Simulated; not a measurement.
**Molecular dynamics of CH$_{3}$F$_{2}$NOSi**

CH$_{3}$F$_{2}$NOSi, set up with RKS r2SCAN, rpa/def2-SVP.

The geometry comes from this level: PBE0-D4/def2-TZVP.

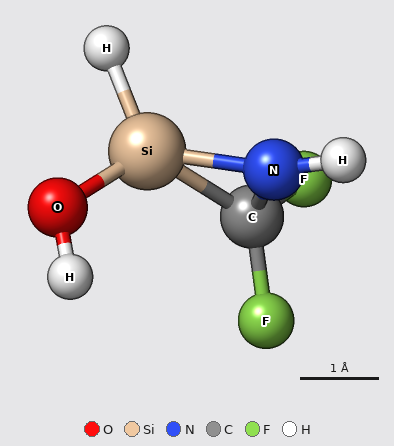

**Figure 1.** The input geometry (ball-and-stick view, seen at a tilt).

The input
```yaml
crystal:
  periodic: [false, false, false]
  atoms:
    - {symbol: O, position_ang: [0.511748, -1.480805, -1.457351]}
    - {symbol: Si, position_ang: [-0.010654, -0.903713, -0.030256]}
    - {symbol: N, position_ang: [0.672048, 0.467183, 0.689879]}
    - {symbol: C, position_ang: [-0.629640, 0.807382, 0.287258]}
    - {symbol: F, position_ang: [-0.720607, 1.790122, -0.654860]}
    - {symbol: F, position_ang: [-1.477998, 1.187942, 1.276752]}
    - {symbol: H, position_ang: [0.778782, -0.845395, -2.125852]}
    - {symbol: H, position_ang: [-0.358742, -2.087859, 0.770183]}
    - {symbol: H, position_ang: [1.323463, 1.018844, 1.227248]}
basis:
  gaussian: {orbitals: def2-SVP}
hamiltonian: {xc: {name: r2SCAN}}
correlation: {method: rpa}
md: {timestep: 1 fs, n_steps: 30, ensemble: nvt_langevin, temperature: 500, initial_velocities: maxwell_boltzmann, friction: 0.01, seed: 143}
```

Launch command:
```bash
dft run in.yaml --threads 4 --pin off --events-out ev --progress --plain --max-ram 10444MiB
```

Log
```
Error: forces are implemented only for Hartree–Fock and Kohn–Sham states of molecules, for MP2, coupled cluster and FCI on these and for active spaces without a correction or with SC-NEVPT2: ask for no forces
```

Outcome

```csv
quantity,value
outcome,refused by the program
hardware,"4 threads of Arm Neoverse V2, 23 GiB of memory available, shared host"
```

Diagnosis

The program refused the input: “forces are implemented only for Hartree–Fock and Kohn–Sham states of molecules, for MP2, coupled cluster and FCI on these and for active spaces without a correction or with SC-NEVPT2: ask for no forces”

The run behind this (9 atoms in its input) lasted 0.05 s of wall time on 4 threads of Arm Neoverse V2. The machine was shared, so the time is rough. The program was a development build.
